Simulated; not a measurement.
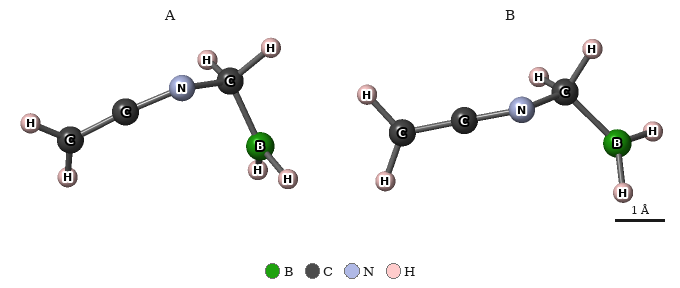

Two geometries of C3H6BN, drawn at one scale. One is the start of a relaxation, the other its converged end. Style: ball-and-stick. Shown at a tilt.

These are results of an electronic-structure code, RKS B3LYP-D4/6-31G*, not measurements. Settings: no spin polarisation; force threshold 0.015 eV/Å; at most 40 steps.

Q: Which of the two is the end point?

A: Structure B is the relaxed one. The run was meant to prepare an end point of a later path (torsion) calculation, from a guessed geometry; whether the relaxed structure still is that end point isn't judged here. Over 19 accepted moves (21 points after the start) the energy falls by 1.202 eV. Largest force component: 3.9 eV/Å at the start, 0.011 eV/Å at the end. The line search rejected the trial steps at points 13, 17 of the run, counted from 0. An H atom moves most after the best rigid fit: 1.40 Å. By element the largest moves are H 1.40 Å, N 0.45 Å, B 0.37 Å, C 0.27 Å. Near-neighbour distances that change, for instance: C–N 1.278 → 1.223 Å, C–H 1.154 → 1.104 Å, B–C 1.527 → 1.564 Å, C–H 1.054 → 1.085 Å. Bond angles that change, for instance: H–B–H 114.5° → 120.0°, C–C–H 115.3° → 120.7°, B–C–N 110.3° → 115.4°. Among other motions, groups turn about B–C by about 55°, C–N by about 35°.

Run time: the B3LYP-D4/6-31G* relaxation behind this (11 atoms in its input) took 49 s of wall time on one thread of Intel Xeon 6975P-C (Granite Rapids), with a peak memory of 0.19 GiB. Command: `dft run input.yaml --threads 1 --pin off --max-ram 2048MiB --backend cpu --events-out ev --progress --plain --runs-dir out`. The host was shared with other jobs. The program was a development build.
